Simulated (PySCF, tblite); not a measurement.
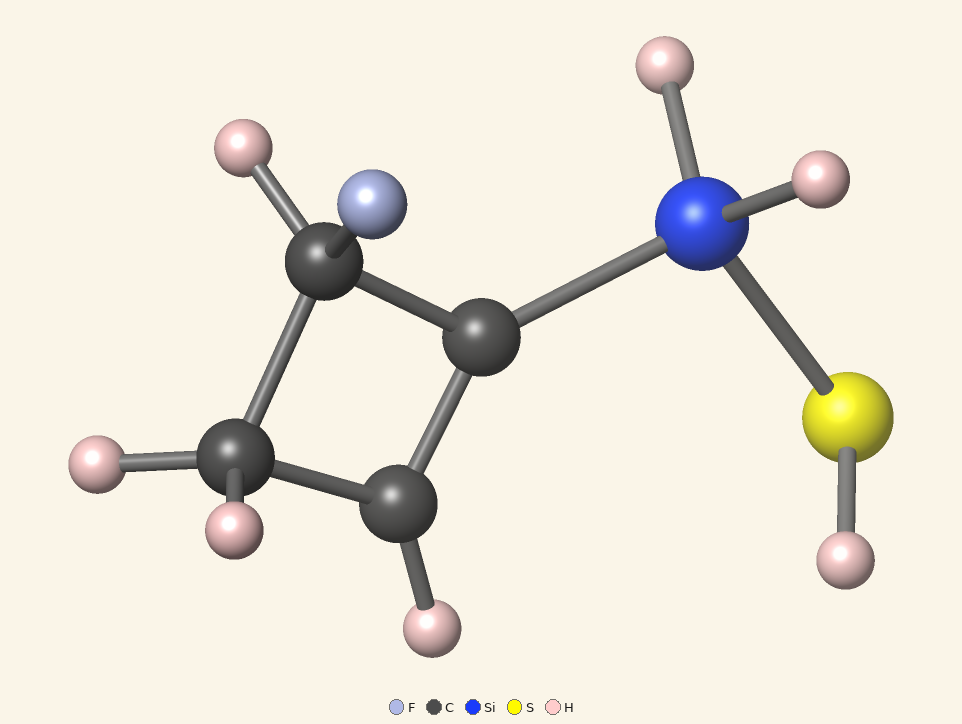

A ball-and-stick model of a molecule. Every bond is drawn as one stick, whatever its order.

Computed geometry: GFN2-xTB optimisation. A GFN2-xTB frequency run at this geometry shows a minimum.

Which formula does it have?

Answer. C4H7FSSi, 14 atoms: 4 carbon, 7 hydrogen, 1 fluorine, 1 sulfur and 1 silicon.

Give the symmetry (Schoenflies symbol).

Answer. C1.

What is its SMILES?

Answer. F[C@@H]1CC=C1[SiH2]S

Name functional groups in it.

Answer. Among them: alkene, C–F bond, Si–H bond.

The parts below concern this one geometry. Atoms keep their numbers from picture to picture.

Geometry

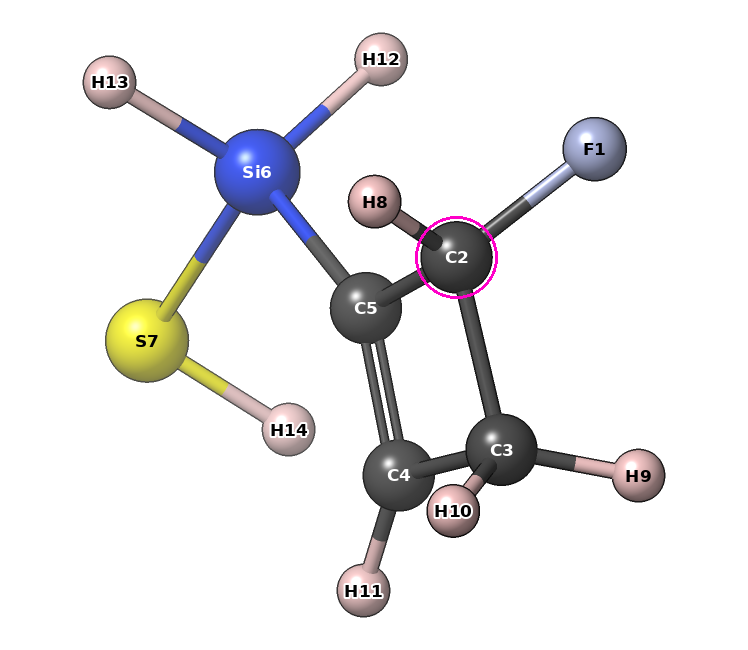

Depth is shown by fading: the farther an atom, the more it takes the colour of the background. Circles mark the stereogenic atoms. A GFN2-xTB frequency run at this geometry shows a minimum.

Give the R/S and E/Z labels.

Answer. C2: R (priorities F1 > C5 > C3 > H8).

Excitation

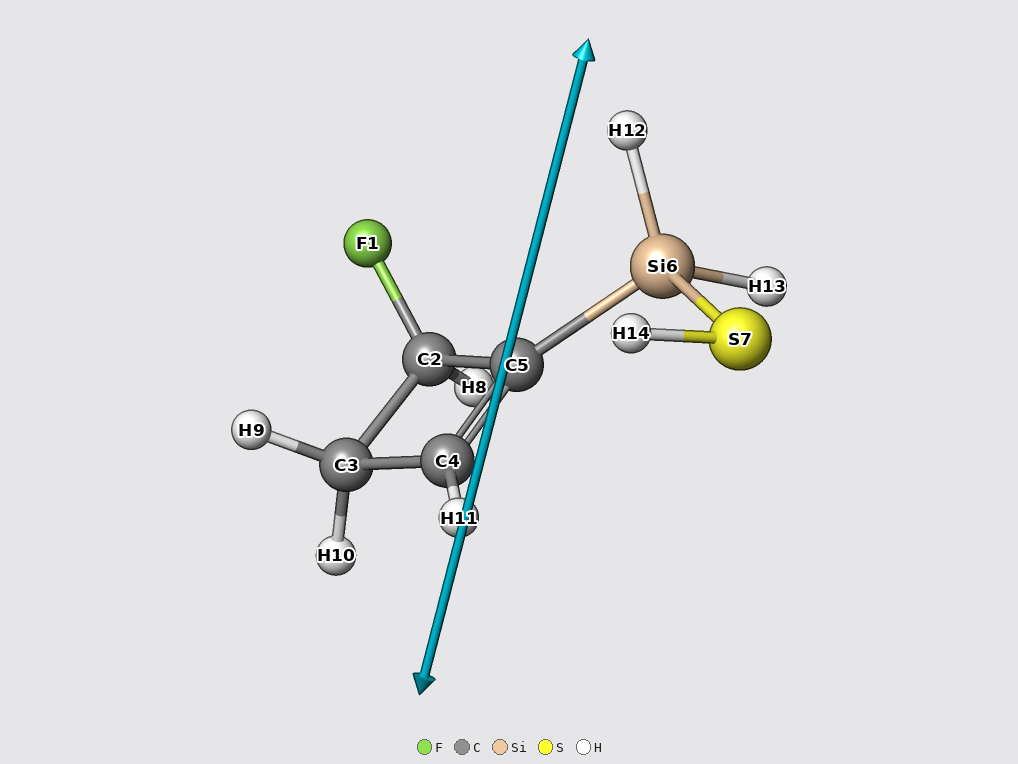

The double arrow shows the direction of the transition dipole to excited singlet state 2 (its length means nothing). A GFN2-xTB frequency run at this geometry shows a minimum. Method: TDDFT B3LYP/def2-SVPD, vertical, gas phase, core orbitals frozen in the response (PySCF 2.14.0).

Give its energy, strength and character.

Answer. 5.74 eV (216 nm), oscillator strength 0.023, mainly HOMO → LUMO+1 (weight 0.98); transition dipole 1.03 D.

Polarisability

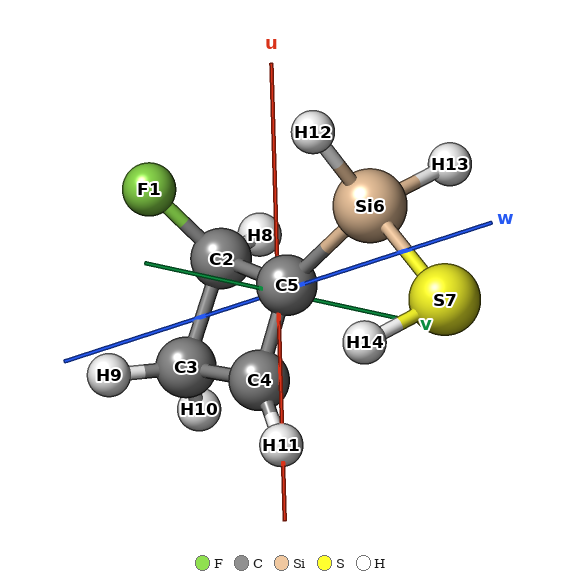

The lines u, v and w are the principal axes of the static dipole polarisability. A GFN2-xTB frequency run at this geometry shows a minimum. Method: B3LYP/def2-SVPD (PySCF 2.14.0).

Along which axis is the molecule most polarisable, and along which least?

Answer. Most along w, least along v.

Give the three principal values.

Answer. u 94.9, v 73.2, w 112.6 bohr³; mean 93.6, anisotropy 34.2 bohr³.

Ring current

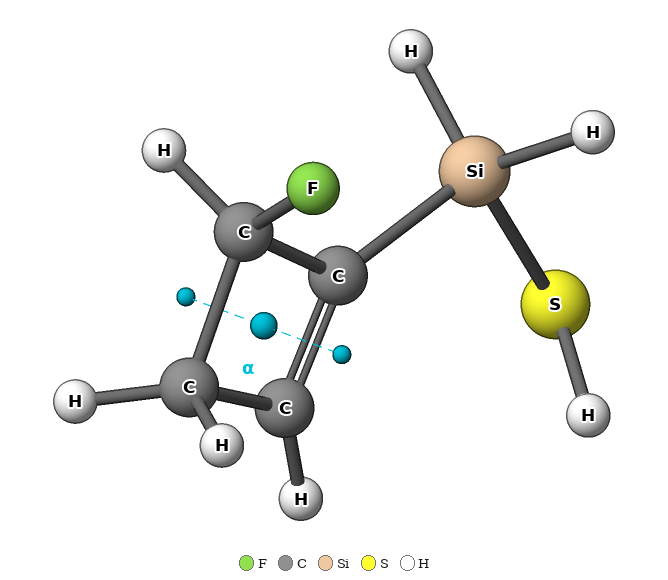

The small points mark where nucleus-independent chemical shifts (NICS) were computed: at the centre of each lettered ring and 1 Å above and below it. A GFN2-xTB frequency run at this geometry shows a minimum. Level of theory: GIAO PBE0/pcSseg-1 NMR shielding, non-relativistic, gas phase (PySCF 2.14.0).

Give NICS(0), NICS(1) and the out-of-plane component NICS(1)zz for each ring (means of the two sides).

```tsv
ring	members	NICS(0)	NICS(1)	NICS(1)zz
α	C4	3.4	−2.6	1.9
```

Values in ppm.

NMR shielding

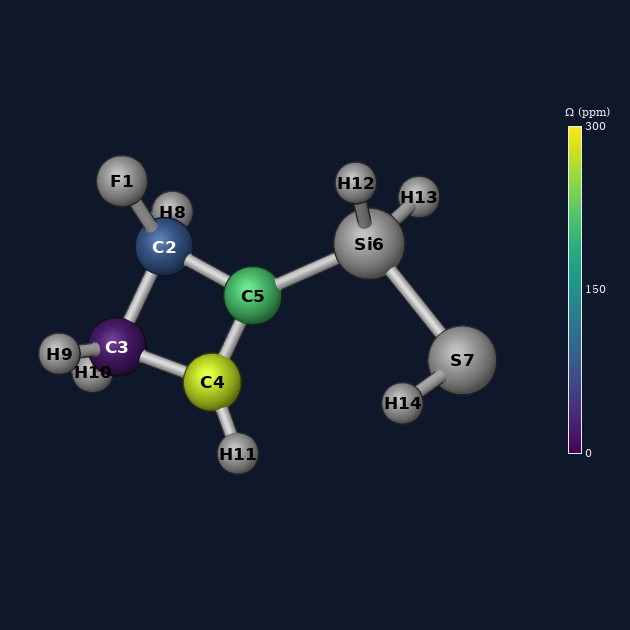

The C atoms are coloured by the span of their shielding tensor. A GFN2-xTB frequency run at this geometry shows a minimum. Method: GIAO PBE0/pcSseg-1 NMR shielding, non-relativistic, gas phase (PySCF 2.14.0). Principal shieldings σ11 ≤ σ22 ≤ σ33, span Ω = σ33 − σ11, skew κ = 3(σiso − σ22)/Ω.

Which C atom has the most anisotropic shielding?

Answer. C4, with a span of 272 ppm.

Give the shielding tensors of the C atoms.

```tsv
atom	σ11	σ22	σ33	σiso	Ω	κ
C2	61.4	82.9	144.0	96.1	82.6	0.48
C3	133.2	142.5	154.0	143.2	20.8	0.10
C4	−109.2	13.8	162.8	22.5	272.1	0.10
C5	−74.0	21.8	139.7	29.2	213.7	0.10
```

Shieldings and span in ppm.

The geometry is semi-empirical. Around Si such bond lengths and angles can be off by a tenth of an ångström or more and by several degrees, and values that hang on the shape move with them.

Wall-clock times with 14 atoms in the input: PBE0/pcSseg-1 NMR shielding in PySCF, 40 s; TDDFT B3LYP/def2-SVPD in PySCF, 73 s. They ran on one thread of Arm Neoverse N1. The hosts were shared with other jobs.
